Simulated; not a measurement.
**KPt: structure types compared**

Which of 2 starting structures gives the lowest energy for KPt? Each is relaxed alike.

Computed with an electronic-structure code (DFT PBE, scalar-relativistic, plane waves, PAW, unless a step's input says otherwise).

1 further run of the same task is left out (it didn't finish).

## (1) The system as given

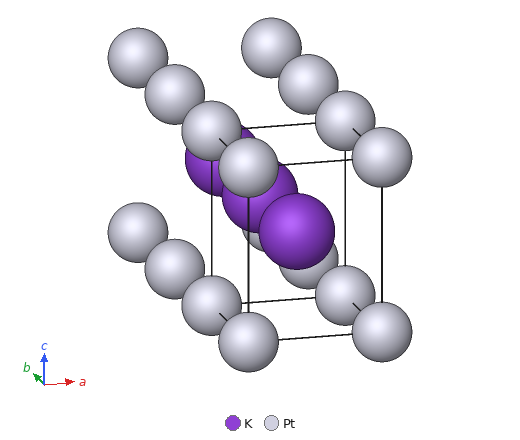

The starting structure, seen slightly off an axis (potassium purple, platinum light grey). 1×3×1 cells are drawn. Atoms on the faces are drawn again on the opposite ones.

Coordinates:

```
CELL_PARAMETERS angstrom
3.45956 0.00000 0.00000
0.00000 3.45956 0.00000
0.00000 0.00000 4.53449
ATOMIC_POSITIONS crystal
K 0.50000 0.50000 0.50000
Pt 0.00000 0.00000 0.00000
```

This is candidate A: CuAu (L1_0) type (P4/mmm, No. 123).

## (2) Quick check of gap, pressure and forces (candidate A)

input.yaml reads:

```yaml
crystal:
  lattice:
    - [3.4595567364, 0.0, 0.0]
    - [0.0, 3.4595567364, 0.0]
    - [0.0, 0.0, 4.5344904367]
  atoms:
    - { symbol: K, position: [0.5, 0.5, 0.5] }
    - { symbol: Pt, position: [0.0, 0.0, 0.0] }
basis:
  ecutwfc: 420
kpoints:
  mp_grid: { grid: [6, 6, 4] }
hamiltonian:
  xc: pbe
scf:
  occupations: { method: gaussian, width: 0.1 }
  lower_state_search: "off"
output:
  forces: true
  stress: true
  eigenvalues: true
```

On the command line:

```sh
dft run input.yaml --threads 1 --pin off --max-ram 2560MiB --backend cpu --events-out ev --progress --plain --runs-dir out
```

What it wrote, cut to the lines that bear on the results:

```text
[...]
SCF converged after 6 iterations
Free energy (F): -14059.870475 eV
[...]
E sigma→0 (E₀):  -14059.865384 eV
Entropy (-TS):   -0.010181 eV (-5.091 meV/atom)
Fermi energy:    7.653766 eV
[...]
--- Forces (eV/Å), atoms counted from 1 ---
  atom   1  K      0.00000000     0.00000000     0.00000000
  atom   2  Pt    -0.00000000    -0.00000000     0.00000000
[...]
--- Stress (GPa, compression-positive) ---
       -5.578260       0.000000       0.000000
        0.000000      -5.578260       0.000000
        0.000000       0.000000       1.868283
  P = ⅓ Tr σ = -3.0961 GPa (-30.961 kbar)
--- Band table (eV; the first three rows and the last of 30) ---
  k-point 0: bands = ["-88.2623", "-42.5900", "-42.5900", "-42.3809", "-21.4901", "-4.9459", "-4.7718", "-4.7718", "4.2040", "6.0675", "6.4036", "7.4445", "7.4445", "7.7040", "13.1620", "13.6714", "14.0586", "17.7868"]
[...]
```

Run time: 1.1 s. Hardware: 1 thread of Arm Neoverse V2, shared host; peak memory 0.3 GiB.

Read-out: pressure -3.1 GPa, largest force 0.00 eV/Å, gap on this mesh none (metal). The gap decides the next run's mesh: 16×16×12 points.

## (3) The relaxation (candidate A)

Edit input.yaml of step 2 so:

```diff
@@ -11,3 +11,3 @@
 kpoints:
-  mp_grid: { grid: [6, 6, 4] }
+  mp_grid: { grid: [16, 16, 12] }
 hamiltonian:
@@ -16,3 +16,2 @@
   occupations: { method: gaussian, width: 0.1 }
-  lower_state_search: "off"
 output:
@@ -21 +20,6 @@
   eigenvalues: true
+relax:
+  adjacent_minimum: "off"
+  f_tol: 0.01
+  max_steps: 80
+  cell: { stress_tol: 0.05 }
```

On the command line:

```sh
dft run input.yaml --threads 1 --pin off --max-ram 2560MiB --backend cpu --events-out ev --progress --plain --runs-dir out
```

What it wrote:

```text
Warning: RAYON_NUM_THREADS=1 ignored (pool sized by the plan → 1); use --threads N
Engine: dft, aarch64-unknown-linux-gnu
Pseudopotentials: kind: paw
Pseudopotential: K, paw, valence charge 9, recommended cutoff 420 eV (normal), K.paw
Pseudopotential: Pt, paw, valence charge 18, recommended cutoff 420 eV (normal), Pt.paw
Functional definition: PBE
  parameter kappa = 0.804
  parameter beta = 0.06672455060314922
  exchange = pbe_x(kappa = kappa, mu = beta*pi^2/3)
  correlation = pbe_c(beta = beta)
Crystal: 2 atoms, lattice volume = 54.271 Å³
Basis set: ecut = 420 eV, 1035 PW (Γ), exchange–correlation on 48×48×64 points (8 copies of the dense FFT grid, shifted against one another)
Bands: 18, of which v1, the nominal top of the filled ones, is band 14 counted from 1 (13 counted from 0)
Symmetry: 16 space group operations
Space group: P4/mmm (ITA 123), of the structure as read, at distance tolerance 3.8e-5 Å
k-points: 315 of 3072
Non-local potential: K, projectors of the file, l = 0: 3, l = 1: 2, l = 2: 2
Non-local potential: Pt, projectors of the file, l = 0: 3, l = 1: 2, l = 2: 2, l = 3: 1
PAW form: soft (Blöchl's): semilocal exchange-correlation on the pseudo side does not see the compensation charge
PAW one-centre angular grid: K, 110 points (default); XC on 64 Gauss nodes
PAW one-centre angular grid: Pt, 590 points (default); XC on 64 Gauss nodes
Initial density: superposition of atomic densities (neutral atoms: chi_scale 0, normalization atom), corrected by the library's trained network
Initial wavefunctions: pseudopotential atomic-orbital guess
Functional: x = pbe(κ = 0.804, μ = 0.2195149727645171), c = pbe(β = 0.06672455060314922)
SCF iter   1: F=—  HF=-14059.898933 eV  |F-HF|=—  |Δ(HF+E_count)|=         —  Δρ=4.57e-3  dr2=6.16e-3  ethr=1.77e-3  ⟨swp⟩=5.7  Hψ=28481  notcnv=0
preconditioner: auto → Kerker (q_TF=auto, 2.429 Å⁻¹)  [metal: Δε(μ)=0.017 eV  Ē_g=10.341 eV  σ=0.100 eV  W_gap=0.09  n_scr=14 (ndim 8)  ℏωp=20.8 eV  f_vac=0.000  D(μ)=1.05/eV (n_scr^D=6)]
SCF iter   2: F=—  HF=-14059.898436 eV  |F-HF|=—  |Δ(HF+E_count)|=   4.97e-4  Δρ=2.55e-3  dr2=1.79e-3  ethr=2.28e-5  ⟨swp⟩=1.4  Hψ=8528  notcnv=0
SCF iter   3: F=—  HF=-14059.898121 eV  |F-HF|=—  |Δ(HF+E_count)|=   3.15e-4  Δρ=7.37e-4  dr2=5.37e-4  ethr=6.63e-6  ⟨swp⟩=2.3  Hψ=9552  notcnv=0
SCF iter   4: F=—  HF=-14059.898006 eV  |F-HF|=—  |Δ(HF+E_count)|=   1.15e-4  Δρ=3.01e-4  dr2=1.03e-4  ethr=1.99e-6  ⟨swp⟩=2.1  Hψ=6742  notcnv=0
SCF iter   5: F=—  HF=-14059.897985 eV  |F-HF|=—  |Δ(HF+E_count)|=   2.10e-5  Δρ=1.52e-4  dr2=2.57e-5  ethr=3.82e-7  ⟨swp⟩=2.0  Hψ=7244  notcnv=0
SCF iter   6: F=—  HF=-14059.897971 eV  |F-HF|=—  |Δ(HF+E_count)|=   1.33e-5  Δρ=3.87e-5  dr2=1.77e-6  ethr=9.52e-8  ⟨swp⟩=2.0  Hψ=6779  notcnv=0
SCF iter   7: F=-14059.897972 eV  HF=-14059.897972 eV  |F-HF|=1.78e-8  |Δ(HF+E_count)|=   1.93e-7  Δρ=1.06e-5  dr2=8.68e-8  ethr=3.70e-10  ⟨swp⟩=4.2  Hψ=25086  notcnv=0
SCF 1 converged in 7 iterations: F = -14059.897972 eV  dr2 = 8.68e-8
relax step   1: F+E_penalty+E_count = -14059.89797166 eV  Δ(F+E_penalty+E_count) = +0.000e0 eV  max|allowed force component| = 7.889e-30 eV/Å  Δτ_max = 0.0000 Å  P = -3.206 GPa  Ω = 54.271 Å³  (7 SCF iters, dr2 threshold 1.00e-7 eV, accepted)
Crystal: 2 atoms, lattice volume = 50.791 Å³
Basis set: ecut = 420 eV, 999 PW (Γ), exchange–correlation on 48×48×64 points (8 copies of the dense FFT grid, shifted against one another)
Initial density: handed on by an earlier stage of this run
Initial wavefunctions: those handed on with the density
iter 1 solved again at ethr=1.76e-4 eV; its pass at ethr=3.10e-3 eV (dr2=4.75e-2 eV) is discarded
SCF iter   1: F=—  HF=-14060.105254 eV  |F-HF|=—  |Δ(HF+E_count)|=         —  Δρ=8.14e-3  dr2=4.68e-2  ethr=1.76e-4  ⟨swp⟩=1.0  Hψ=37740  notcnv=0
preconditioner: auto → Kerker (q_TF=auto, 2.456 Å⁻¹)  [metal: Δε(μ)=0.012 eV  Ē_g=10.520 eV  σ=0.100 eV  W_gap=0.07  n_scr=14 (ndim 8)  ℏωp=21.5 eV  f_vac=0.000  D(μ)=1.25/eV (n_scr^D=6)]
SCF iter   2: F=—  HF=-14060.097205 eV  |F-HF|=—  |Δ(HF+E_count)|=   8.05e-3  Δρ=3.05e-3  dr2=3.62e-3  ethr=1.73e-4  ⟨swp⟩=2.1  Hψ=6734  notcnv=0
SCF iter   3: F=—  HF=-14060.096933 eV  |F-HF|=—  |Δ(HF+E_count)|=   2.72e-4  Δρ=1.47e-3  dr2=1.05e-3  ethr=1.34e-5  ⟨swp⟩=1.0  Hψ=5672  notcnv=0
SCF iter   4: F=—  HF=-14060.096874 eV  |F-HF|=—  |Δ(HF+E_count)|=   5.85e-5  Δρ=2.91e-4  dr2=5.69e-5  ethr=3.87e-6  ⟨swp⟩=2.4  Hψ=8303  notcnv=0
SCF iter   5: F=—  HF=-14060.096864 eV  |F-HF|=—  |Δ(HF+E_count)|=   1.03e-5  Δρ=9.30e-5  dr2=4.43e-6  ethr=2.11e-7  ⟨swp⟩=2.6  Hψ=9034  notcnv=0
SCF iter   6: F=—  HF=-14060.096865 eV  |F-HF|=—  |Δ(HF+E_count)|=   1.48e-6  Δρ=3.03e-5  dr2=5.65e-7  ethr=1.64e-8  ⟨swp⟩=2.3  Hψ=8770  notcnv=0
SCF iter   7: F=-14060.096865 eV  HF=-14060.096865 eV  |F-HF|=5.17e-9  |Δ(HF+E_count)|=  2.78e-10  Δρ=4.74e-6  dr2=1.30e-8  ethr=7.41e-10  ⟨swp⟩=5.0  Hψ=22990  notcnv=0
SCF 2 converged in 7 iterations: F = -14060.096865 eV  dr2 = 1.30e-8
relax step   2: F+E_penalty+E_count = -14060.09686539 eV  Δ(F+E_penalty+E_count) = -1.989e-1 eV  max|allowed force component| = 1.992e-29 eV/Å  Δτ_max = 0.0000 Å  P = -2.891 GPa  Ω = 50.791 Å³  energy of the carried Pulay correction = +5.522e-4 eV  (7 SCF iters, dr2 threshold 2.00e-7 eV, accepted)
Crystal: 2 atoms, lattice volume = 46.870 Å³
Basis set: ecut = 420 eV, 921 PW (Γ), exchange–correlation on 48×48×64 points (8 copies of the dense FFT grid, shifted against one another)
iter 1 solved again at ethr=3.06e-4 eV; its pass at ethr=3.10e-3 eV (dr2=8.26e-2 eV) is discarded
SCF iter   1: F=—  HF=-14060.279798 eV  |F-HF|=—  |Δ(HF+E_count)|=         —  Δρ=1.04e-2  dr2=8.16e-2  ethr=3.06e-4  ⟨swp⟩=1.0  Hψ=37747  notcnv=0
preconditioner: auto → Kerker (q_TF=auto, 2.489 Å⁻¹)  [metal: Δε(μ)=0.008 eV  Ē_g=10.751 eV  σ=0.100 eV  W_gap=0.04  n_scr=14 (ndim 8)  ℏωp=22.4 eV  f_vac=0.000  D(μ)=1.27/eV (n_scr^D=6)]
SCF iter   2: F=—  HF=-14060.265135 eV  |F-HF|=—  |Δ(HF+E_count)|=   1.47e-2  Δρ=3.58e-3  dr2=6.45e-3  ethr=3.02e-4  ⟨swp⟩=2.1  Hψ=7160  notcnv=0
SCF iter   3: F=—  HF=-14060.264285 eV  |F-HF|=—  |Δ(HF+E_count)|=   8.50e-4  Δρ=1.75e-3  dr2=1.83e-3  ethr=2.39e-5  ⟨swp⟩=1.1  Hψ=5701  notcnv=0
SCF iter   4: F=—  HF=-14060.263872 eV  |F-HF|=—  |Δ(HF+E_count)|=   4.13e-4  Δρ=3.82e-4  dr2=1.40e-4  ethr=6.76e-6  ⟨swp⟩=2.5  Hψ=8526  notcnv=0
SCF iter   5: F=—  HF=-14060.263778 eV  |F-HF|=—  |Δ(HF+E_count)|=   9.38e-5  Δρ=1.45e-4  dr2=1.25e-5  ethr=5.18e-7  ⟨swp⟩=2.5  Hψ=8581  notcnv=0
SCF iter   6: F=—  HF=-14060.263779 eV  |F-HF|=—  |Δ(HF+E_count)|=   3.60e-7  Δρ=5.63e-5  dr2=1.94e-6  ethr=4.62e-8  ⟨swp⟩=2.3  Hψ=8261  notcnv=0
SCF iter   7: F=-14060.263778 eV  HF=-14060.263778 eV  |F-HF|=2.23e-8  |Δ(HF+E_count)|=   1.48e-7  Δρ=1.36e-5  dr2=1.74e-7  ethr=7.41e-10  ⟨swp⟩=3.1  Hψ=21514  notcnv=0
the search or the solves at the SCF's close seem to have found levels that the self-consistency loop had missed (the run counts 1). By its estimate they hold under 1e-12 electrons; where the run keeps them, the occupations were computed again with them
SCF 3 converged in 7 iterations: F = -14060.263778 eV  dr2 = 1.74e-7
relax step   3: F+E_penalty+E_count = -14060.26377840 eV  Δ(F+E_penalty+E_count) = -1.669e-1 eV  max|allowed force component| = 5.916e-31 eV/Å  Δτ_max = 0.0000 Å  P = -1.530 GPa  Ω = 46.870 Å³  energy of the carried Pulay correction = +1.184e-3 eV  (7 SCF iters, dr2 threshold 2.00e-7 eV, accepted)
[... 13 lines left out ...]
relax step   4: F+E_penalty+E_count = -14060.35585411 eV  Δ(F+E_penalty+E_count) = -9.208e-2 eV  max|allowed force component| = 7.889e-31 eV/Å  Δτ_max = 0.0000 Å  P = +0.812 GPa  Ω = 43.468 Å³  energy of the carried Pulay correction = +1.800e-3 eV  (7 SCF iters, dr2 threshold 2.00e-7 eV, accepted)
[... 12 lines left out ...]
relax step   5: F+E_penalty+E_count = -14060.35806005 eV  Δ(F+E_penalty+E_count) = -2.206e-3 eV  max|allowed force component| = 2.367e-30 eV/Å  Δτ_max = 0.0000 Å  P = -1.039 GPa  Ω = 44.826 Å³  energy of the carried Pulay correction = +1.647e-3 eV  (7 SCF iters, dr2 threshold 2.00e-7 eV, accepted)
[... 11 lines left out ...]
relax step   6: F+E_penalty+E_count = -14060.36127694 eV  Δ(F+E_penalty+E_count) = -3.217e-3 eV  max|allowed force component| = 9.861e-32 eV/Å  Δτ_max = 0.0000 Å  P = +0.115 GPa  Ω = 43.847 Å³  energy of the carried Pulay correction = +1.783e-3 eV  (6 SCF iters, dr2 threshold 2.00e-7 eV, accepted)
[... 10 lines left out ...]
relax step   7: F+E_penalty+E_count = -14060.36137398 eV  Δ(F+E_penalty+E_count) = -9.704e-5 eV  max|allowed force component| = 7.889e-31 eV/Å  Δτ_max = 0.0000 Å  P = -0.002 GPa  Ω = 43.962 Å³  energy of the carried Pulay correction = +1.762e-3 eV  (6 SCF iters, dr2 threshold 1.02e-7 eV, accepted)
[... 12 lines left out ...]
relax step   8: F+E_penalty+E_count = -14060.36111436 eV  Δ(F+E_penalty+E_count) = +2.596e-4 eV  max|allowed force component| = 7.889e-31 eV/Å  Δτ_max = 0.0000 Å  P = +0.046 GPa  Ω = 43.962 Å³  stress off target by 1.61e-1 GPa  SCF on the basis re-selected at this cell (its energy is not comparable with the rows above)  (7 SCF iters)
[... 9 lines left out ...]
relax step   9: F+E_penalty+E_count = -14060.36114652 eV  Δ(F+E_penalty+E_count) = -3.216e-5 eV  max|allowed force component| = 8.382e-31 eV/Å  Δτ_max = 0.0000 Å  P = +0.006 GPa  Ω = 43.986 Å³  energy of the carried Pulay correction = -2.146e-6 eV  (4 SCF iters, dr2 threshold 6.45e-8 eV, accepted)
iter 1 solved again at ethr=1.62e-6 eV; its pass at ethr=3.10e-3 eV (dr2=4.36e-4 eV) is discarded
SCF iter   1: F=—  HF=-14060.361393 eV  |F-HF|=—  |Δ(HF+E_count)|=         —  Δρ=2.44e-5  dr2=1.30e-7  ethr=1.62e-6  ⟨swp⟩=2.6  Hψ=41694  notcnv=0
eigensolver tolerance schedule: the retry pair's looser diagonalisation over-reported the residual by 3367.70 of it (diagonalisation noise at an unbounded share of the residual, at the tolerance the schedule requests for it); recorded, not acted on — ethr = c·dr2/N_el stays at c = 1.0e-1
SCF iter   2: F=—  HF=-14060.361149 eV  |F-HF|=—  |Δ(HF+E_count)|=   2.44e-4  Δρ=1.20e-5  dr2=2.23e-8  ethr=4.80e-10  ⟨swp⟩=2.5  Hψ=9703  notcnv=0
SCF iter   3: F=—  HF=-14060.361149 eV  |F-HF|=—  |Δ(HF+E_count)|=   4.45e-7  Δρ=5.24e-6  dr2=1.25e-8  ethr=8.24e-11  ⟨swp⟩=1.3  Hψ=6199  notcnv=0
SCF iter   4: F=—  HF=-14060.361149 eV  |F-HF|=—  |Δ(HF+E_count)|=   7.24e-8  Δρ=2.49e-6  dr2=3.73e-9  ethr=4.63e-11  ⟨swp⟩=2.3  Hψ=7673  notcnv=0
SCF iter   5: F=—  HF=-14060.361149 eV  |F-HF|=—  |Δ(HF+E_count)|=   7.83e-9  Δρ=1.63e-6  dr2=6.57e-10  ethr=1.38e-11  ⟨swp⟩=1.6  Hψ=5986  notcnv=0
SCF iter   6: F=—  HF=-14060.361149 eV  |F-HF|=—  |Δ(HF+E_count)|=   7.21e-9  Δρ=4.83e-7  dr2=1.17e-10  ethr=2.43e-12  ⟨swp⟩=2.1  Hψ=7548  notcnv=0
SCF iter   7: F=-14060.361149 eV  HF=-14060.361149 eV  |F-HF|=2.18e-11  |Δ(HF+E_count)|=  1.56e-10  Δρ=1.89e-7  dr2=1.80e-11  ethr=1.00e-12  ⟨swp⟩=4.0  Hψ=23270  notcnv=0
SCF 10 converged in 7 iterations: F = -14060.361149 eV  dr2 = 1.80e-11
relax step  10: F+E_penalty+E_count = -14060.36114946 eV  Δ(F+E_penalty+E_count) = -2.936e-6 eV  max|allowed force component| = 2.465e-32 eV/Å  Δτ_max = 0.0000 Å  P = +0.006 GPa  Ω = 43.986 Å³  stress off target by 1.67e-2 GPa  SCF on the basis re-selected at this cell (its energy is not comparable with the rows above)  (7 SCF iters)
basis re-selected at this cell: Δ(F+E_penalty+E_count) = -2.936e-6 eV, ΔP = -0.000 GPa vs the last step (what re-selecting the basis moved, of the pressure what is left beyond the Pulay correction that the steps carried, after the strain that the cell walked since its last selection, with what the two solves' SCF thresholds leave and, on support functions, any second-order correction that the steps lacked; it is no measure of the basis error at this ecutwfc). This SCF's stress stands 1.67e-2 GPa from its target on what of the cell is left free (relax.cell.stress_tol is 5.00e-2 GPa) and its largest allowed force component is 2.47e-32 eV/Å (relax.f_tol is 1.00e-2 eV/Å): within both
SCF converged after 7 iterations
Free energy (F): -14060.361149 eV
Harris-Foulkes:  -14060.361149 eV  (|F-HF|=2.18e-11)
Internal energy: -14060.355085 eV  (E = F + TS)
E sigma→0 (E₀):  -14060.358117 eV
Entropy (-TS):   -0.006064 eV (-3.032 meV/atom)
Fermi energy:    11.719415 eV
--- Per-component energies (eV) ---
  E_band       = -355.825383
  E_kinetic    = 894.744361
  E_local      = -2762.378366  (includes V_loc(G=0)·N_el)
  E_nonlocal   = 214.233646
  E_hartree    = 1042.423762
  E_xc         = -397.030106
  E_vxc        = -467.700440  (∫ρ·V_xc dr)
  E_paw        = -10236.905047  (= ΣΔE_a)
  E_vpaw       = -319.572114  (= ΣTr[D̂ρ^β])
  E_aug_tail   = 0.000186  (compensation charges beyond the density's cutoff)
  E_ewald      = -2815.443521
  E_smearing   = -0.006064  (= −TS)
  E_closure    = -0.000000  (closes the sum)
  Σ components = -14060.361149   (vs F -14060.361149, Δ=0.00e0)
--- Forces (eV/Å), atoms counted from 1 ---
  atom   1  K      0.00000000     0.00000000     0.00000000
  atom   2  Pt     0.00000000     0.00000000     0.00000000
  max |Σ_I F_I| component: 4.93e-32 eV/Å
--- Stress (GPa, compression-positive) ---
        0.000101       0.000000       0.000000
        0.000000       0.000101       0.000000
        0.000000       0.000000       0.016729
  P = ⅓ Tr σ = 0.0056 GPa (0.056 kbar)
--- Band table (eV; the first three rows and the last of 315) ---
  k-point 0: bands = ["-85.3153", "-39.5220", "-39.5220", "-39.4863", "-19.5014", "-2.8305", "-2.1143", "-2.1143", "6.1949", "8.2846", "8.9554", "10.9493", "10.9493", "11.7785", "14.4729", "15.1198", "15.9636", "21.1882"]
  k-point 1: bands = ["-85.3153", "-39.5220", "-39.5220", "-39.4863", "-19.5012", "-2.8373", "-2.1145", "-2.1145", "6.2387", "8.2860", "8.9814", "10.9542", "10.9542", "11.7786", "14.0416", "15.4236", "15.9523", "21.1038"]
  k-point 2: bands = ["-85.3153", "-39.5220", "-39.5220", "-39.4863", "-19.5007", "-2.8556", "-2.1150", "-2.1150", "6.3611", "8.2898", "9.0617", "10.9677", "10.9677", "11.7790", "13.3325", "15.7699", "15.9217", "20.8961"]
  k-point 314: bands = ["-85.3062", "-39.6383", "-39.6383", "-39.4637", "-18.9335", "-3.5948", "-3.5948", "-2.2733", "8.4561", "9.5360", "9.5360", "10.4447", "12.7128", "12.7549", "14.5724", "14.5724", "17.7993", "19.3098"]
--- Relaxed structure (8 steps of the walk, 8 accepted, 2 SCFs on fresh bases) ---
  F+E_penalty+E_count = -14060.36114946 eV   max|allowed force component| = 2.465e-32 eV/Å   (the final SCF, on the basis selected at the relaxed cell)
  cell:  # Å, volume = 43.9862 Å³
    - [2.9414378568738218, 1.2428811521774584e-33, 0.0]
    - [6.874342655848775e-33, 2.9414378568738218, 0.0]
    - [0.0, 0.0, 5.0839000402923595]
  atoms:
    - { symbol: K, position: [0.5, 0.5, 0.5] }
    - { symbol: Pt, position: [2.3376986561790143e-35, 3.533730526782231e-36, 0.0] }
```

Wall time 1.8 min (1 thread of Arm Neoverse V2, shared host); peak memory 0.58 GiB.

The steps of the relaxation:

| step | E - E(step 1) (eV/cell) | largest force component (eV/Å) | pressure (GPa) | volume (Å³) |
| --- | --- | --- | --- | --- |
| 1 | 0.0000 | 0.0000 | -3.21 | 54.27 |
| 2 | -0.1989 | 0.0000 | -2.89 | 50.79 |
| 3 | -0.3658 | 0.0000 | -1.53 | 46.87 |
| 4 | -0.4579 | 0.0000 | 0.81 | 43.47 |
| 5 | -0.4601 | 0.0000 | -1.04 | 44.83 |
| 6 | -0.4633 | 0.0000 | 0.11 | 43.85 |
| 7 | -0.4634 | 0.0000 | 0.00 | 43.96 |
| 8 | -0.4631 | 0.0000 | 0.05 | 43.96 |
| 9 | -0.4632 | 0.0000 | 0.01 | 43.99 |
| 10 | -0.4632 | 0.0000 | 0.01 | 43.99 |

Step 1 is the start. Steps 8, 10 each repeat the geometry before them on a plane-wave basis chosen anew, so the energy can jump there without any move.

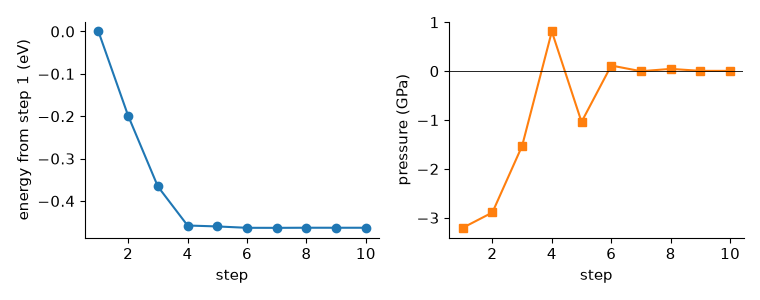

Energy and pressure along the relaxation.

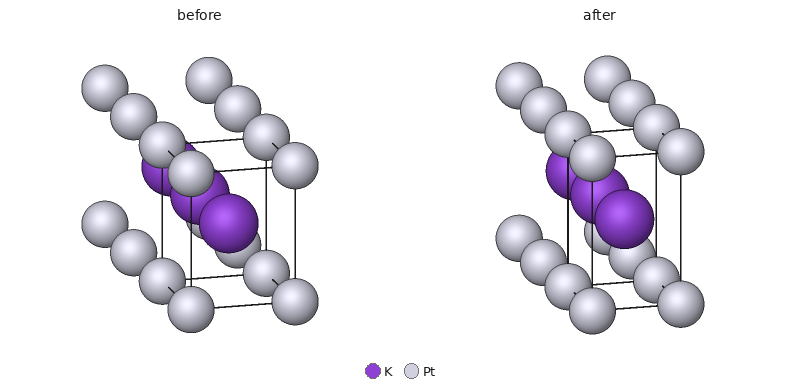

Before and after, at one scale.

|  | before | after | change |
| --- | --- | --- | --- |
| a (Å) | 3.460 | 2.941 | -15.0 % |
| b (Å) | 3.460 | 2.941 | -15.0 % |
| c (Å) | 4.534 | 5.084 | +12.1 % |
| volume (Å³/atom) | 27.14 | 21.99 | -19.0 % |
| shortest distance (Å) | 3.335 | 2.941 | -11.8 % |
| space group (0.01 Å) | P4/mmm | P4/mmm | same |

Forces and stress were held to the start's 16 operations: a distortion of lower symmetry was not tested.

[end of part 1 of 2]
